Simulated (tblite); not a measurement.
# [SiBr6]2− ([SiBr6]2-): a chain of runs

We compute a single-point energy (GFN1-xTB), then a single-point energy (GFN1-xTB), then the energy, then the energy, then the energy of [SiBr6]2− ([SiBr6]2-). The setting varied is the accuracy. Input form: an ASE script.

Program for the calculation: tblite 0.8.0.

6 further runs of the same task are left out: 6 set aside as unsound or not needed.

## Step 1: The molecule

The species is [SiBr6]2− (7 atoms), meant as a singlet with charge -2. As SMILES, `Br[Si-2](Br)(Br)(Br)(Br)Br`. The coordinates come from a GFN2-xTB relaxation.

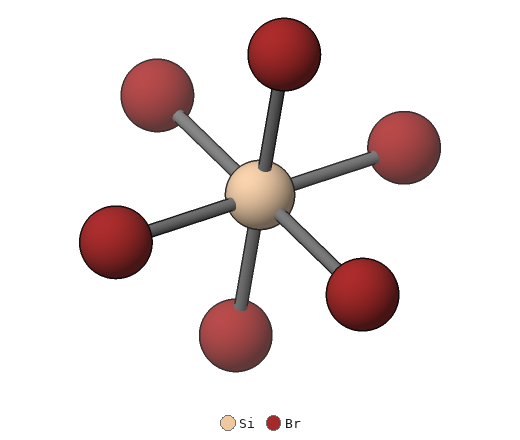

Viewed from a chosen angle; silicon light orange, bromine red.

## Step 2: A single-point energy at GFN1-xTB (accuracy 3) (run 4)

Contents of xtb_job.py:

```python
import json
import numpy as np
from ase import Atoms
from ase.units import Bohr
from tblite.ase import TBLite
from ase.units import kJ, mol as mol_
from ase.units import Debye

molecule = Atoms(["Si", "Br", "Br", "Br", "Br", "Br", "Br"], positions=Bohr * np.array([
    [0.000076, -0.000661, -0.000737],
    [-0.038097, -0.021241, 4.853195],
    [0.038324, 0.020844, -4.854083],
    [4.852117, 0.010734, 0.040648],
    [-4.853289, -0.010318, -0.039420],
    [-0.011471, 4.855991, 0.021203],
    [0.012359, -4.855349, -0.020806],
]))
start = molecule.get_positions()

molecule.calc = TBLite(method="GFN1-xTB", charge=-2, accuracy=3)
print(f"E: {molecule.get_potential_energy() / (kJ / mol_):.6f} kJ/mol")
print(f"Dipole: {np.linalg.norm(molecule.get_dipole_moment()) / Debye:.4f} D")
for a, q in zip(molecule, molecule.get_charges()):
    print(f"{a.symbol}{a.index + 1} {q:+.4f}")
json.dump(dict(energy=molecule.get_potential_energy(), forces=molecule.get_forces().tolist(), dipole=molecule.get_dipole_moment().tolist(), charges=molecule.get_charges().tolist(),
               symbols=molecule.get_chemical_symbols(), start=start.tolist(), final=molecule.positions.tolist()), open("results.json", "w"))
```

Started as:

```console
$ python xtb_job.py
```

Output:

```text
------------------------------------------------------------
  cycle        total energy    energy error   density error
------------------------------------------------------------
      1     -25.67170361297  -2.5674226E+01   3.4478629E-01
      2     -25.67114745107   5.5616189E-04   2.1016221E-01
      3     -25.66412561124   7.0218398E-03   5.0592679E-02
      4     -25.67044883758  -6.3232263E-03   2.1315000E-02
      5     -25.67161102115  -1.1621836E-03   7.8586468E-03
      6     -25.67175822138  -1.4720023E-04   2.6086448E-03
      7     -25.67177614010  -1.7918713E-05   3.2830577E-04
      8     -25.67177642321  -2.8311650E-07   4.1989844E-05
------------------------------------------------------------

 total:                                   0.037 sec
E: -67401.239725 kJ/mol
Dipole: 0.0070 D
Si1 +0.0678
Br2 -0.3446
Br3 -0.3445
Br4 -0.3443
Br5 -0.3445
Br6 -0.3450
Br7 -0.3448
```

It took 0.57 s on 1 thread of Intel Xeon at 2.50GHz (Skylake/Cascade Lake), shared host.

## Step 3: A single-point energy at GFN1-xTB (run 5)

Contents of calc.py:

```python
import json
import numpy as np
from ase import Atoms
from ase.units import Bohr
from tblite.ase import TBLite
from ase.units import Debye

mol = Atoms(["Si", "Br", "Br", "Br", "Br", "Br", "Br"], positions=Bohr * np.array([
    [0.000076, -0.000661, -0.000737],
    [-0.038097, -0.021241, 4.853195],
    [0.038324, 0.020844, -4.854083],
    [4.852117, 0.010734, 0.040648],
    [-4.853289, -0.010318, -0.039420],
    [-0.011471, 4.855991, 0.021203],
    [0.012359, -4.855349, -0.020806],
]))
start = mol.get_positions()

mol.calc = TBLite(method="GFN1-xTB", charge=-2, multiplicity=1, accuracy=1)
print(f"Energy: {mol.get_potential_energy():.6f} eV")
print(f"Dipole: {np.linalg.norm(mol.get_dipole_moment()) / Debye:.4f} D")
for a, q in zip(mol, mol.get_charges()):
    print(f"{a.symbol}{a.index + 1} {q:+.4f}")
json.dump(dict(energy=mol.get_potential_energy(), forces=mol.get_forces().tolist(), dipole=mol.get_dipole_moment().tolist(), charges=mol.get_charges().tolist(),
               symbols=mol.get_chemical_symbols(), start=start.tolist(), final=mol.positions.tolist()), open("results.json", "w"))
```

Started as:

```console
$ python calc.py
```

Output:

```text
------------------------------------------------------------
  cycle        total energy    energy error   density error
------------------------------------------------------------
      1     -25.67170361297  -2.5674226E+01   3.4478629E-01
      2     -25.67114745107   5.5616189E-04   2.1016221E-01
      3     -25.66412561124   7.0218398E-03   5.0592679E-02
      4     -25.67044883758  -6.3232263E-03   2.1315000E-02
      5     -25.67161102115  -1.1621836E-03   7.8586468E-03
      6     -25.67175822138  -1.4720023E-04   2.6086448E-03
      7     -25.67177614010  -1.7918713E-05   3.2830577E-04
      8     -25.67177642321  -2.8311650E-07   4.1989844E-05
      9     -25.67177642706  -3.8477381E-09   1.2433230E-05
------------------------------------------------------------

 total:                                   0.027 sec
Energy: -698.564618 eV
Dipole: 0.0070 D
Si1 +0.0679
Br2 -0.3447
Br3 -0.3445
Br4 -0.3443
Br5 -0.3445
Br6 -0.3451
Br7 -0.3448
```

Run time: 0.37 s. Hardware: 1 thread of Intel Xeon at 2.50GHz (Skylake/Cascade Lake), shared host.

Runs 6 to 7 aren't shown in full; the table further down has their settings and results.

## Step 4: The energy at GFN1-xTB (run 8)

Contents of xtb_job.py:

```python
"""GFN1-xTB single point with ASE"""
import json
import numpy as np
from ase import Atoms
from ase.units import Bohr
from tblite.ase import TBLite
from ase.units import Hartree
from ase.units import Debye

atoms = Atoms(["Si", "Br", "Br", "Br", "Br", "Br", "Br"], positions=Bohr * np.array([
    [0.000076, -0.000661, -0.000737],
    [-0.038097, -0.021241, 4.853195],
    [0.038324, 0.020844, -4.854083],
    [4.852117, 0.010734, 0.040648],
    [-4.853289, -0.010318, -0.039420],
    [-0.011471, 4.855991, 0.021203],
    [0.012359, -4.855349, -0.020806],
]))
start = atoms.get_positions()

atoms.calc = TBLite(method="GFN1-xTB", charge=-2, multiplicity=1, accuracy=0.01)
print(f"Energy: {atoms.get_potential_energy() / Hartree:.6f} Eh")
print(f"Dipole: {np.linalg.norm(atoms.get_dipole_moment()) / Debye:.4f} D")
for a, q in zip(atoms, atoms.get_charges()):
    print(f"{a.symbol}{a.index + 1} {q:+.4f}")
json.dump(dict(energy=atoms.get_potential_energy(), forces=atoms.get_forces().tolist(), dipole=atoms.get_dipole_moment().tolist(), charges=atoms.get_charges().tolist(),
               symbols=atoms.get_chemical_symbols(), start=start.tolist(), final=atoms.positions.tolist()), open("results.json", "w"))
```

Started as:

```console
$ python xtb_job.py
```

Output:

```text
------------------------------------------------------------
  cycle        total energy    energy error   density error
------------------------------------------------------------
      1     -25.67170361297  -2.5674226E+01   3.4478629E-01
      2     -25.67114745107   5.5616189E-04   2.1016221E-01
      3     -25.66412561124   7.0218398E-03   5.0592679E-02
      4     -25.67044883758  -6.3232263E-03   2.1315000E-02
      5     -25.67161102115  -1.1621836E-03   7.8586468E-03
      6     -25.67175822138  -1.4720023E-04   2.6086448E-03
      7     -25.67177614010  -1.7918713E-05   3.2830577E-04
      8     -25.67177642321  -2.8311650E-07   4.1989844E-05
      9     -25.67177642706  -3.8477381E-09   1.2433230E-05
     10     -25.67177642741  -3.5306513E-10   1.6912325E-07
------------------------------------------------------------

 total:                                   0.034 sec
Energy: -25.671776 Eh
Dipole: 0.0070 D
Si1 +0.0679
Br2 -0.3447
Br3 -0.3445
Br4 -0.3444
Br5 -0.3445
Br6 -0.3451
Br7 -0.3448
```

Run time: 0.43 s. Hardware: 1 thread of Intel Xeon at 2.50GHz (Skylake/Cascade Lake), shared host.

## Step 5: All runs side by side

```
run                  level  accuracy  energy (Eh)  largest force (eV/Å)  wall time
  4  GFN1-xTB (accuracy 3)         3   -25.671776                 0.881     0.57 s
  5               GFN1-xTB         1   -25.671776                 0.881     0.37 s
  6               GFN1-xTB       0.3   -25.671776                 0.881     0.54 s
  7               GFN1-xTB       0.1   -25.671776                 0.881     0.41 s
  8               GFN1-xTB      0.01   -25.671776                 0.881     0.43 s
```

Convergence of the total energy of singlet [SiBr6]2− with the accuracy, against the last point:

```
accuracy  from the last (mEh)  wall time
       3               +0.000     0.57 s
       1               +0.000     0.37 s
     0.3               +0.000     0.54 s
     0.1               +0.000     0.41 s
    0.01               +0.000     0.43 s
```

Convergence of the largest force on an atom of singlet [SiBr6]2− with the accuracy, against the last point:

```
accuracy  from the last (eV/Å)  wall time
       3              +0.00002     0.57 s
       1              +0.00001     0.37 s
     0.3              +0.00000     0.54 s
     0.1              +0.00000     0.41 s
    0.01              +0.00000     0.43 s
```

## Step 6: Results

| quantity | value |
| --- | --- |
| run 8, GFN1-xTB: total energy | -25.67178 Eh |
| run 8, GFN1-xTB: largest force on an atom | 0.881 eV/Å |

What this shows: The total energy agrees within 0.001 eV over the runs. All runs together took 2.3 s, the longest 0.57 s.
